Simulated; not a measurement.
# K2Br3: one candidate structure

Where does K2Br3 go from the start given, A-type sesquioxide type (P-3m1, No. 164)?

Method: DFT r2SCAN, scalar-relativistic, plane waves, PAW.

## 1. Starting point

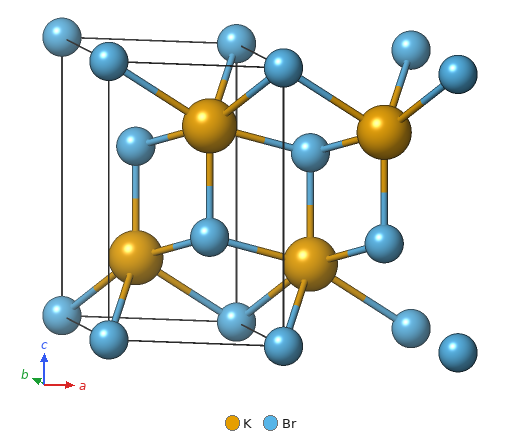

The starting structure, seen slightly off an axis (potassium amber, bromine blue). 2×1×1 cells are drawn. Atoms on the faces are drawn again on the opposite ones.

Structure file:

```
K Br
1.0
     4.90127    0.00000    0.00000
    -2.45064    4.24463    0.00000
     0.00000    0.00000    7.62558
K Br
2 3
Direct
  0.33333 0.66667 0.24500
  0.66667 0.33333 0.75500
  0.00000 0.00000 0.00000
  0.33333 0.66667 0.64500
  0.66667 0.33333 0.35500
```

## 2. Probe: one point at the start

input.yaml

```yaml
crystal:
  lattice:
    - [4.9012727528, 0.0, 0.0]
    - [-2.4506363764, 4.2446267148, 0.0]
    - [0.0, 0.0, 7.6255842575]
  atoms:
    - { symbol: K, position: [0.3333333333, 0.6666666667, 0.245] }
    - { symbol: K, position: [0.6666666667, 0.3333333333, 0.755] }
    - { symbol: Br, position: [0.0, 0.0, 0.0] }
    - { symbol: Br, position: [0.3333333333, 0.6666666667, 0.645] }
    - { symbol: Br, position: [0.6666666667, 0.3333333333, 0.355] }
basis:
  ecutwfc: 500
kpoints:
  mp_grid: { grid: [6, 6, 4] }
hamiltonian:
  xc: r2scan
scf:
  occupations: { method: gaussian, width: 0.1 }
  lower_state_search: "off"
output:
  forces: true
  stress: true
  eigenvalues: true
```

Command:

```bash
dft run input.yaml --threads 1 --pin off --max-ram 2560MiB --backend cpu --events-out ev --progress --plain --runs-dir out
```

The program printed (excerpt; [...] marks lines left out):

```text
[...]
SCF converged after 9 iterations
Free energy (F): -11469.901111 eV
[...]
E sigma→0 (E₀):  -11469.871179 eV
Entropy (-TS):   -0.059864 eV (-11.973 meV/atom)
Fermi energy:    1.583384 eV
[...]
--- Forces (eV/Å), atoms counted from 1 ---
  atom   1  K     -0.00000000    -0.00000000    -0.80381264
  atom   2  K      0.00000000     0.00000000     0.80381264
  atom   3  Br     0.00000000     0.00000000     0.00000000
  atom   4  Br     0.00000000    -0.00000000     0.06934399
  atom   5  Br    -0.00000000     0.00000000    -0.06934399
[...]
--- Stress (GPa, compression-positive) ---
        4.925235       0.000000       0.000000
        0.000000       4.925235       0.000000
       -0.000000       0.000000       3.150086
  P = ⅓ Tr σ = 4.3335 GPa (43.335 kbar)
--- Band table (eV; the first three rows and the last of 24) ---
  k-point 0: bands = ["-27.0376", "-27.0308", "-12.1225", "-11.6331", "-11.5368", "-9.8375", "-9.8375", "-9.8179", "-9.8179", "-9.8083", "-9.6008", "0.1094", "0.2291", "0.4028", "0.4028", "0.5910", "0.5910", "1.3934", "1.3934", "1.7043", "7.4256", "8.5674", "9.4875", "9.4875", "10.7616"]
[...]
```

Wall time 21 s (1 thread of AMD EPYC 7R43 (Zen 3), shared host); peak memory 0.79 GiB.

Read-out: pressure 4.3 GPa, largest force 0.80 eV/Å, gap on this mesh none (metal). Stress or forces are large, so a loose relaxation on a coarse mesh comes first.

(Continued in part 2 of 3.)
